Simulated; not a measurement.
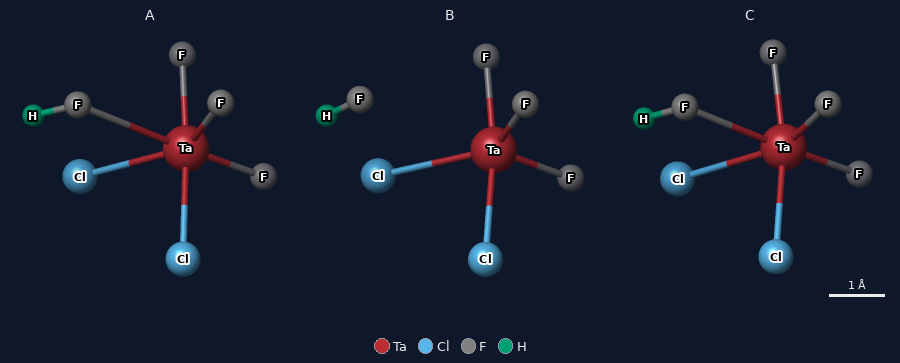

3 geometries from one relaxation of TaHCl$_{2}$F$_{4}$, in shuffled order. A ball-and-stick model, seen at a tilt.

The run was meant to prepare an end point of a later path (reaction) calculation, from a guessed geometry; whether the relaxed structure still is that end point isn't judged here.

Method: RKS B3LYP/def2-SVP. Set-up: no spin polarisation; force threshold 0.03 eV/Å; at most 50 steps.

Order the frames from highest to lowest energy.

B, A, C. They are steps 0, 2, 10, at +7.85 kcal/mol, +2.13 kcal/mol relative to the last. The atom that moves furthest after the best rigid fit is an F atom (0.55 Å). Largest moves by element: F 0.55 Å, H 0.37 Å, Cl 0.22 Å, Ta 0.22 Å. Near-neighbour distances that change, for instance: F–Ta 3.118 → 2.351 Å, H–Ta 3.306 → 2.730 Å, Cl–Ta 2.435 → 2.387 Å, F–H 0.928 → 0.945 Å. New bonds form, among them: F–Ta (3.12 → 2.35 Å). Among the angles between lasting bonds that change: Cl–Ta–F 137.1° → 150.8°, Cl–Ta–F 111.3° → 104.0°, F–Ta–F 111.4° → 105.0°. Over 8 accepted moves (10 points after the start) the energy falls by 7.85 kcal/mol. Largest force component: 1.2 eV/Å at the start, 0.016 eV/Å at the end. The line search rejected the trial steps at points 7, 9 of the run, counted from 0. Cost: 36 s on 4 threads of Arm Neoverse V1, with other jobs on the host, peak memory 0.33 GiB.

Limits of the set-up: the start holds two separate molecules, 2.6 Å apart at their closest, whose relative position is a soft coordinate and is computed without a dispersion correction.
